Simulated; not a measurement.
# The band structure of 1T-BiTeBr, 1 layers

1T-BiTeBr, 1 layers, a = 4.271 Å in the plane. The plot shows bands taken from a PBE calculation by the program (a plane-wave cutoff of 420 eV and 12 × 12 × 1 k-points). Zero is the top of the valence band.

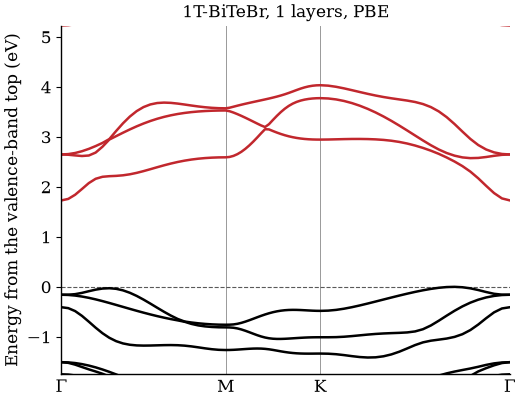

Along this path the valence-band top lies between Γ and K (about 29 % of the way from Γ) and the conduction-band bottom at Γ. The gap between them is 1.73 eV and indirect; the smallest vertical gap is 1.89 eV, at Γ. PBE as a rule gives too small a gap, so the measured one is probably larger. Spin–orbit coupling is left out.

| point | highest filled (eV) | lowest empty (eV) | difference (eV) |
| --- | --- | --- | --- |
| Γ | −0.16 | 1.73 | 1.89 |
| M | −0.76 | 2.59 | 3.35 |
| K | −0.48 | 2.95 | 3.43 |

Measured cost: 33 s on 2 threads of Arm Neoverse V1, shared host (SCF, bands and DOS, PBE, BiTeBr, 3 atoms, k-mesh 12×12×1, cutoff 420 eV).
